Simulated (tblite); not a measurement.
Geometry relaxation, with input and output: C$_{3}$H$_{18}$Si$_{5}$ (part 1 of 2)

C$_{3}$H$_{18}$Si$_{5}$, computed with GFN2-xTB geometry optimisation, gas phase (tblite 0.8.0).

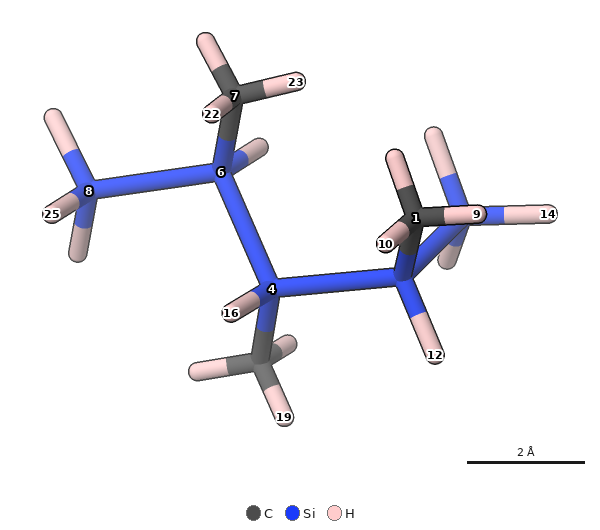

Fig. 1: The structure as given in the input (stick view, seen at a tilt; atoms are numbered from 1 in the order of the input). Bond lengths as drawn: C–H 1.09 to 1.10 Å, C–Si 1.84 to 1.85 Å, H–Si 1.47 to 1.49 Å and Si–Si 2.30 to 2.31 Å.

Input
```
{"job": {"xc": "GFN2-xTB", "basis": "xTB", "kind": "relax"}, "charge": 0, "multiplicity": 1}
C     -2.430400     1.042700     1.491600
Si    -2.179400     0.033800    -0.033700
Si    -2.140700    -2.207000     0.517400
Si    -0.175100     0.584700    -1.025800
C     -0.098900    -0.203200    -2.683400
Si     1.595100    -0.141500     0.252400
C      1.524900     0.584900     1.945900
Si     3.525100     0.572000    -0.793100
H     -3.409400     0.831400     1.943900
H     -2.417300     2.114500     1.266900
H     -1.681900     0.852500     2.253900
H     -3.272100     0.305700    -0.994500
H     -1.838000    -3.012400    -0.680500
H     -3.466600    -2.619700     1.050800
H     -1.117800    -2.441800     1.552400
H     -0.105500     2.058300    -1.138500
H      0.816800     0.087200    -3.218800
H     -0.119100    -1.300000    -2.633000
H     -0.944000     0.114800    -3.305800
H      1.567100    -1.625500     0.340700
H      2.411700     0.328700     2.535400
H      1.452700     1.676600     1.927100
H      0.665800     0.213500     2.517500
H      3.570600     0.009200    -2.177100
H      3.541800     2.056000    -0.863700
H      4.703400     0.107000    -0.034800
```

The first line tells a small driver script what to run in tblite; the rest is the geometry in Å.

Run on 1 CPU thread, shared host.

Launch command:
```bash
OMP_NUM_THREADS=1 python <driver script> task.json out
```

The program's output
```
step      E/eV     max force
  0    -657.61542    1.749
  1    -657.76027    0.458
  2    -657.78648    0.281
  3    -657.81551    0.304
  4    -657.83300    0.342
  5    -657.85884    0.397
  6    -657.88431    0.368
  7    -657.90755    0.313
  8    -657.92185    0.211
  9    -657.93059    0.140
 10    -657.93583    0.147
 11    -657.93944    0.162
 12    -657.94290    0.154
 13    -657.94694    0.138
 14    -657.95146    0.149
 15    -657.95579    0.138
 16    -657.95929    0.130
 17    -657.96200    0.091
 18    -657.96421    0.089
 19    -657.96584    0.079
 20    -657.96702    0.090
 21    -657.96812    0.073
 22    -657.96937    0.075
 23    -657.97076    0.084
 24    -657.97215    0.088
 25    -657.97347    0.092
 26    -657.97486    0.096
 27    -657.97642    0.093
 28    -657.97805    0.079
 29    -657.97954    0.082
 30    -657.98079    0.073
 31    -657.98191    0.073
 32    -657.98295    0.066
 33    -657.98386    0.065
 34    -657.98460    0.068
 35    -657.98521    0.066
 36    -657.98576    0.060
 37    -657.98630    0.050
 38    -657.98680    0.050
 39    -657.98721    0.042
 40    -657.98753    0.036
 41    -657.98753    0.036
 42    -657.98769    0.031
 43    -657.98813    0.034
 44    -657.98826    0.039
 45    -657.98856    0.039
 46    -657.98872    0.035
 47    -657.98894    0.036
 48    -657.98917    0.043
 49    -657.98943    0.048
 50    -657.98967    0.041
 51    -657.98988    0.028
 52    -657.99008    0.029
 53    -657.99029    0.028
 54    -657.99047    0.032
 55    -657.99063    0.030
 56    -657.99078    0.026
 57    -657.99094    0.028
 58    -657.99111    0.024
 59    -657.99128    0.023
 60    -657.99140    0.018
 61    -657.99149    0.021
 62    -657.99159    0.022
 63    -657.99171    0.028
 64    -657.99184    0.030
 65    -657.99198    0.030
 66    -657.99213    0.025
 67    -657.99228    0.034
 68    -657.99245    0.035
 69    -657.99259    0.031
 70    -657.99271    0.027
 71    -657.99282    0.021
 72    -657.99295    0.026
 73    -657.99310    0.027
 74    -657.99324    0.025
 75    -657.99335    0.023
 76    -657.99344    0.022
 77    -657.99351    0.020
 78    -657.99358    0.018
 79    -657.99364    0.017
 80    -657.99371    0.022
 81    -657.99379    0.025
 82    -657.99386    0.023
 83    -657.99391    0.014
 84    -657.99394    0.013
 85    -657.99395    0.012
 86    -657.99398    0.014
 87    -657.99401    0.016
 88    -657.99404    0.014
 89    -657.99405    0.009
 90    -657.99406    0.009
 91    -657.99408    0.009
 92    -657.99408    0.005
 93    -657.99409    0.004
 94    -657.99409    0.005
 95    -657.99410    0.008
 96    -657.99411    0.011
 97    -657.99413    0.013
 98    -657.99416    0.011
 99    -657.99417    0.007
100    -657.99418    0.006
101    -657.99418    0.006
102    -657.99419    0.008
103    -657.99421    0.009
104    -657.99422    0.010
105    -657.99424    0.011
106    -657.99425    0.006
107    -657.99425    0.004
```

Trajectory as extended XYZ (Å, eV, eV/Å), 12 frames, from step=0 to step=107
```
26
Properties=species:S:1:pos:R:3:forces:R:3 step=0 energy=-657.61542
C    -2.4304    1.0427    1.4916   -0.7450   0.9230   0.9930
Si   -2.1794    0.0338   -0.0337    0.0440  -0.8180  -1.1900
Si   -2.1407   -2.2070    0.5174   -0.4000  -0.0510   0.1150
Si   -0.1751    0.5847   -1.0258   -0.2910   0.7390   1.4600
C    -0.0989   -0.2032   -2.6834    0.1710  -0.4830  -1.6720
Si    1.5951   -0.1415    0.2524    0.3530  -0.5540  -1.3790
C     1.5249    0.5849    1.9459   -0.1310   0.3700   1.5780
Si    3.5251    0.5720   -0.7931    0.1990  -0.0880  -0.1110
H    -3.4094    0.8314    1.9439    0.3030   0.0960  -0.0640
H    -2.4173    2.1145    1.2669    0.0420  -0.2200   0.1390
H    -1.6819    0.8525    2.2539    0.0280   0.0130  -0.0420
H    -3.2721    0.3057   -0.9945   -0.1510   0.0610   0.1550
H    -1.8380   -3.0124   -0.6805   -0.0310  -0.0020   0.2650
H    -3.4666   -2.6197    1.0508    0.4050  -0.1110  -0.0980
H    -1.1178   -2.4418    1.5524   -0.1510  -0.1440  -0.1310
H    -0.1055    2.0583   -1.1385    0.0970   0.0340  -0.2320
H     0.8168    0.0872   -3.2188   -0.3240  -0.1930   0.1200
H    -0.1191   -1.3000   -2.6330    0.0090   0.4140   0.0060
H    -0.9440    0.1148   -3.3058    0.2520  -0.1750   0.0930
H     1.5671   -1.6255    0.3407    0.0100   0.1310   0.1490
H     2.4117    0.3287    2.5354   -0.1680   0.1030  -0.1130
H     1.4527    1.6766    1.9271    0.0170  -0.2580  -0.0210
H     0.6658    0.2135    2.5175    0.1890   0.1350  -0.1270
H     3.5706    0.0092   -2.1771    0.1200   0.2760   0.4540
H     3.5418    2.0560   -0.8637    0.1340  -0.3770  -0.0720
H     4.7034    0.1070   -0.0348    0.0180   0.1770  -0.2760
26
Properties=species:S:1:pos:R:3:forces:R:3 step=9 energy=-657.93059
C    -2.4902    1.0705    1.5065    0.0120   0.0250   0.0220
Si   -2.2606    0.0277   -0.0724    0.0800  -0.0360  -0.0810
Si   -2.1994   -2.2184    0.5289   -0.0490  -0.0540   0.0080
Si   -0.2043    0.6453   -1.0062   -0.0490  -0.0230  -0.0040
C    -0.0976   -0.1703   -2.7281   -0.0040  -0.0650  -0.0280
Si    1.6260   -0.1488    0.2261    0.0120   0.0390  -0.1260
C     1.5322    0.5672    1.9882   -0.0150   0.0680   0.0200
Si    3.5945    0.5433   -0.7740    0.0970   0.0310  -0.0730
H    -3.4354    0.8759    1.9999   -0.0740  -0.0100   0.0000
H    -2.4361    2.1333    1.3025   -0.0640   0.0870  -0.0630
H    -1.7043    0.8553    2.2224    0.0440  -0.0680   0.0440
H    -3.4041    0.3346   -0.9670   -0.0130  -0.0170   0.1100
H    -1.8484   -3.0669   -0.6163   -0.0570   0.0210  -0.0050
H    -3.4553   -2.7417    1.0791    0.0340  -0.0250  -0.0160
H    -1.1640   -2.5071    1.5309   -0.0550   0.0550   0.0080
H    -0.0654    2.1084   -1.2380   -0.0020  -0.1020  -0.0110
H     0.8138    0.0726   -3.2627    0.0580   0.1100   0.0480
H    -0.1172   -1.2497   -2.6265   -0.0130  -0.1080   0.0500
H    -0.9293    0.0957   -3.3705   -0.0500   0.0960   0.0070
H     1.5783   -1.6212    0.3945   -0.0010   0.0560  -0.0110
H     2.4105    0.3401    2.5820    0.0470  -0.0750   0.0020
H     1.4535    1.6468    1.9390   -0.0020   0.1390   0.0170
H     0.6676    0.2118    2.5366   -0.0480  -0.0930   0.0150
H     3.6589    0.0586   -2.1596    0.0550  -0.0400   0.0730
H     3.6150    2.0080   -0.8969    0.0510  -0.0370   0.0540
H     4.8401    0.1515   -0.1052    0.0090   0.0250  -0.0590
26
Properties=species:S:1:pos:R:3:forces:R:3 step=19 energy=-657.96584
C    -2.5053    1.0747    1.5064    0.0110  -0.0190   0.0030
Si   -2.2730    0.0142   -0.0617   -0.0020  -0.0140   0.0180
Si   -2.2385   -2.2343    0.5304    0.0210  -0.0260   0.0100
Si   -0.2187    0.6238   -1.0007   -0.0370  -0.0080  -0.0690
C    -0.1042   -0.1774   -2.7272    0.0040  -0.0100   0.0090
Si    1.6505   -0.0969    0.2032    0.0500   0.0420  -0.0190
C     1.5332    0.5850    1.9811    0.0150  -0.0010  -0.0060
Si    3.6515    0.5465   -0.7817    0.0550   0.0330   0.0000
H    -3.4559    0.8766    1.9901   -0.0280  -0.0080   0.0250
H    -2.4643    2.1372    1.2893   -0.0050   0.0140  -0.0190
H    -1.7210    0.8595    2.2249    0.0040   0.0170   0.0550
H    -3.4576    0.3264   -0.8897   -0.0300  -0.0030  -0.0470
H    -1.8943   -3.0752   -0.6226   -0.0070   0.0190   0.0190
H    -3.4697   -2.7993    1.0848   -0.0490   0.0040   0.0050
H    -1.2050   -2.4811    1.5447   -0.0180  -0.0040  -0.0200
H    -0.0686    2.0719   -1.2768   -0.0470   0.0360   0.0220
H     0.8167    0.0998   -3.2290    0.0280   0.0050  -0.0150
H    -0.1205   -1.2597   -2.6519   -0.0020  -0.0400   0.0030
H    -0.9265    0.1154   -3.3713   -0.0200   0.0240   0.0040
H     1.5873   -1.5628    0.3857    0.0260  -0.0520  -0.0230
H     2.4106    0.3209    2.5615    0.0390  -0.0040   0.0400
H     1.4502    1.6668    1.9887    0.0070   0.0430  -0.0100
H     0.6702    0.1888    2.5062   -0.0280  -0.0270  -0.0010
H     3.7308    0.0249   -2.1515   -0.0010   0.0250   0.0210
H     3.6852    2.0125   -0.8762    0.0380  -0.0290  -0.0340
H     4.9160    0.1645   -0.1434   -0.0230  -0.0180   0.0290
26
Properties=species:S:1:pos:R:3:forces:R:3 step=29 energy=-657.97954
C    -2.5198    1.0686    1.5194   -0.0270   0.0130  -0.0020
Si   -2.2853   -0.0026   -0.0461    0.0090   0.0180   0.0590
Si   -2.2787   -2.2454    0.5441    0.0300  -0.0200   0.0010
Si   -0.2312    0.6096   -0.9993   -0.0300  -0.0020  -0.0690
C    -0.1048   -0.1852   -2.7317   -0.0060   0.0200   0.0060
Si    1.6790   -0.0546    0.1784    0.0630   0.0440   0.0280
C     1.5520    0.5923    1.9706   -0.0130  -0.0050   0.0350
Si    3.7041    0.5638   -0.7754    0.0250   0.0290  -0.0250
H    -3.4731    0.8767    2.0026   -0.0250  -0.0200  -0.0150
H    -2.4907    2.1260    1.2734    0.0150   0.0100   0.0260
H    -1.7454    0.8819    2.2589    0.0090  -0.0020  -0.0630
H    -3.4724    0.3055   -0.8776    0.0110   0.0130  -0.0160
H    -1.9269   -3.0718   -0.6145   -0.0120  -0.0230  -0.0040
H    -3.5175   -2.8082    1.0850   -0.0160   0.0040   0.0120
H    -1.2387   -2.4903    1.5495   -0.0210  -0.0350   0.0210
H    -0.1512    2.0669   -1.2659   -0.0080   0.0080   0.0040
H     0.8198    0.0957   -3.2281   -0.0060  -0.0110   0.0220
H    -0.1275   -1.2704   -2.6733   -0.0060   0.0410   0.0200
H    -0.9227    0.1259   -3.3747   -0.0020  -0.0160   0.0130
H     1.6408   -1.5257    0.3332    0.0090  -0.0560  -0.0030
H     2.4149    0.3224    2.5716    0.0540  -0.0160  -0.0510
H     1.4604    1.6741    2.0051   -0.0120   0.0010  -0.0250
H     0.6836    0.1723    2.4683   -0.0510   0.0150   0.0090
H     3.7767    0.0313   -2.1399    0.0240  -0.0150  -0.0030
H     3.7919    2.0225   -0.9131    0.0290  -0.0050   0.0190
H     4.9417    0.1411   -0.1072   -0.0440   0.0080   0.0010
26
Properties=species:S:1:pos:R:3:forces:R:3 step=38 energy=-657.98680
C    -2.5379    1.0720    1.5209    0.0050  -0.0090   0.0050
Si   -2.2854   -0.0133   -0.0324    0.0050   0.0260   0.0130
Si   -2.2946   -2.2605    0.5558   -0.0100   0.0150   0.0040
Si   -0.2372    0.6099   -0.9967   -0.0340   0.0100  -0.0350
C    -0.1105   -0.1812   -2.7304   -0.0020   0.0070   0.0190
Si    1.6976   -0.0307    0.1598    0.0150   0.0290   0.0000
C     1.5564    0.5933    1.9599    0.0030   0.0130   0.0100
Si    3.7336    0.5843   -0.7837    0.0010  -0.0100   0.0090
H    -3.4905    0.8720    2.0042    0.0200  -0.0090  -0.0130
H    -2.5112    2.1320    1.2823   -0.0010  -0.0350  -0.0170
H    -1.7566    0.8865    2.2529   -0.0140   0.0020   0.0040
H    -3.4602    0.2996   -0.8804    0.0040  -0.0080  -0.0120
H    -1.9557   -3.0872   -0.6071   -0.0040  -0.0140   0.0090
H    -3.5472   -2.8022    1.0893   -0.0080   0.0070   0.0020
H    -1.2720   -2.5322    1.5717   -0.0050  -0.0200   0.0060
H    -0.2050    2.0706   -1.2574    0.0260  -0.0020   0.0000
H     0.8195    0.0931   -3.2215   -0.0350  -0.0120   0.0140
H    -0.1375   -1.2659   -2.6642   -0.0010   0.0350  -0.0040
H    -0.9258    0.1285   -3.3783    0.0240  -0.0120   0.0310
H     1.6844   -1.5079    0.2967   -0.0060  -0.0080  -0.0010
H     2.4258    0.3179    2.5500    0.0050  -0.0020  -0.0170
H     1.4641    1.6749    2.0027    0.0090   0.0040  -0.0190
H     0.6862    0.1746    2.4580    0.0080  -0.0120  -0.0240
H     3.8238    0.0271   -2.1387    0.0160   0.0170   0.0140
H     3.8784    2.0381   -0.9242   -0.0090  -0.0190   0.0080
H     4.9366    0.1294   -0.0761   -0.0110   0.0060  -0.0030
```

Cost: a run of the GFN2-xTB geometry optimisation behind this (26 atoms in its input) took 1.5 s on one thread of Arm Neoverse V2. The machine was shared, so the time is rough.
